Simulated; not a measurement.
**Redistribution: C2H5Cl + C2H2F4 → C2H6 + C2HClF4**

Species: C2H5Cl (chloroethane) `CCCl`, singlet; C2H2F4 (norflurane) `FCC(F)(F)F`, singlet; C2H6 (ethane) `CC`, singlet; C2HClF4 `FC(Cl)C(F)(F)F`, singlet. The partners trade Cl for H; both sit on C, so the bond types are kept.

Shapes, held fixed at every level: PBE0-D4/def2-TZVP. Programs: an electronic-structure code. The zero-point and thermal change to 298 K, harmonic and unscaled (PBE0-D4/def2-TZVP), is -2.7 kJ/mol.

```tsv
level	kind	ΔH(298 K) (kJ/mol)	less CCSD(T)/CBS estimate	core time (sum over the molecules)
HF/def2-TZVPP	Hartree–Fock	+22.1	+9.8	–
PBE-D4/def2-TZVPP	GGA	+5.7	-6.6	23 s
B3LYP-D4/def2-TZVPP	global hybrid	+10.8	-1.5	43 s
PBE0-D4/def2-TZVPP	global hybrid	+9.1	-3.2	26 s
r2SCAN0-D4/def2-TZVPP	global hybrid	+8.6	-3.7	43 s
B2PLYP/def2-TZVPP	double hybrid	+12.1	-0.2	49 s
CCSD(T)/CBS estimate	coupled cluster or CI	+12.3	0.0	38 min
```

The highest level, CCSD(T)/CBS estimate, gives ΔH(298 K) = +12.3 kJ/mol; the levels span +5.7 to +22.1. The column of differences is taken from that level and isn't an error. No measured value is set beside it here. The CBS estimate extrapolates MP2 from def2-TZVPP and def2-QZVPP and adds CCSD(T) − MP2 in the triple-zeta set, cores frozen. Core time is wall time times threads, on shared x86 and Arm servers, and rough.

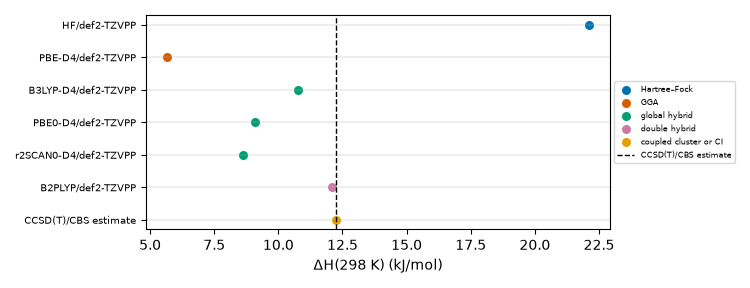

The values of the table, level by level.

Run times: 28 of the runs behind this (inputs of 8 atoms) took 0.65 s to 4 min of wall time each (median 3.5 s), on 2 to 4 threads of Arm Neoverse V1 or Intel Xeon at 2.7 GHz (where recorded). For example: PBE-D4/def2-TZVPP single point (4 runs), 0.75 to 3.2 s each; CCSD(T)/def2-TZVPP single point (4 runs), 6 s to 4 min each. Each time covers all that its run computed. Some hosts were shared with other jobs. The program was a development build.
